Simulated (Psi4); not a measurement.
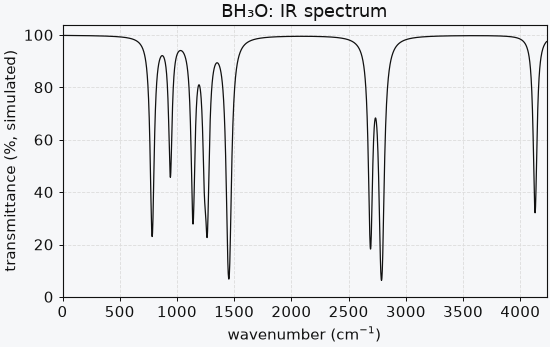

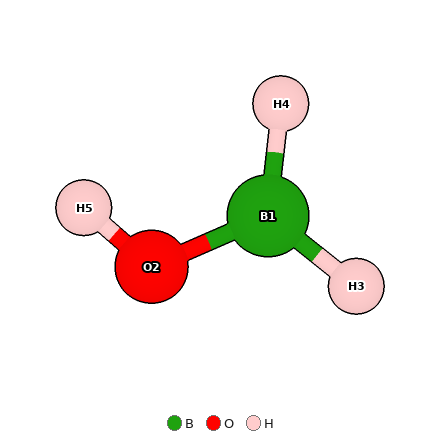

Infrared spectrum of BH₃O, SMILES BO. Unscaled harmonic wavenumbers and double-harmonic intensities, HF/6-31+G(d), Psi4, at a geometry relaxed at this level, isolated molecule. Lorentzian lines of 30 cm⁻¹ full width. Close modes add up in the curve.

Question: Which is the highest mode?

Answer: 4129.3 cm⁻¹ (101.5 km/mol).

Question: List the modes.

Answer:
```csv
cm⁻¹,km/mol
783.4,130.4
942.6,67.7
1140.4,110.4
1241.1,49.9
1263.9,114.0
1453.3,239.5
2691.4,146.5
2787.4,243.7
4129.3,101.5
```

Caveats: double-zeta basis; Hartree-Fock puts harmonic wavenumbers well above measured bands, often by about a tenth and by far more where static correlation matters.

Cost: the Psi4 run behind this (5 atoms in its input) took 11 s on one thread of AMD EPYC 7R43 (Zen 3). The command was `psi4 -i calc.in -o calc.out -n 1`. The host was shared with other jobs, which can slow a run.
